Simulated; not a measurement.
# Single-point calculation of CH₇BOSi

CH₇BOSi, multiplicity 2, SMILES CB[SiH2]O, set up with UKS PBE0/def2-SVPD.

The geometry comes from this level: PBE0-D4/def2-TZVP.

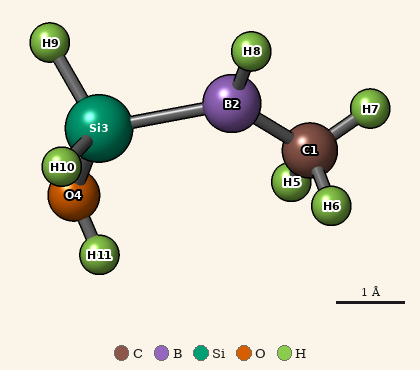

The structure (ball-and-stick view, seen at a tilt; atoms are numbered from 1 in the order of the input).

Input:
```yaml
crystal:
  periodic: [false, false, false]
  atoms:
    - {symbol: C, position_ang: [-1.384279, 0.936966, -0.161329]}
    - {symbol: B, position_ang: [-0.308849, 0.369562, 0.803707]}
    - {symbol: Si, position_ang: [1.162884, -0.899784, 0.275289]}
    - {symbol: O, position_ang: [1.071243, -1.497659, -1.270124]}
    - {symbol: H, position_ang: [-1.543257, 0.375455, -1.083892]}
    - {symbol: H, position_ang: [-0.980737, 1.922593, -0.455442]}
    - {symbol: H, position_ang: [-2.344004, 1.155605, 0.313853]}
    - {symbol: H, position_ang: [-0.301295, 0.758777, 1.941998]}
    - {symbol: H, position_ang: [1.141118, -2.104580, 1.149157]}
    - {symbol: H, position_ang: [2.475178, -0.210610, 0.494677]}
    - {symbol: H, position_ang: [1.077398, -0.863327, -1.987193]}
basis:
  gaussian: {orbitals: def2-SVPD}
magnetization: {spin_polarized: true, initial_magnetization: 1}
hamiltonian: {xc: {name: PBE0}}
output: {forces: true}
```

Hardware: 2 threads of Arm Neoverse V2, 23 GiB of memory available, shared host.

Run as:
```bash
dft run in.yaml --threads 2 --pin off --events-out ev --progress --plain --max-ram 4352MiB
```

What the program printed:
```
Error: a molecule whose nuclei and cores have a total charge of 40 cannot have a net charge of 0 together with 1 unpaired electrons
```

Outcome:

- outcome: refused by the program

What went wrong:

A setting was made wrong on purpose: the charge and multiplicity don't fit the number of electrons. The program refused the input: “a molecule whose nuclei and cores have a total charge of 40 cannot have a net charge of 0 together with 1 unpaired electrons”

Run time: the run behind this (11 atoms in its input) lasted 0.05 s of wall time on 2 threads of Arm Neoverse V2. The machine was shared, so the time is rough. The program was a development build.
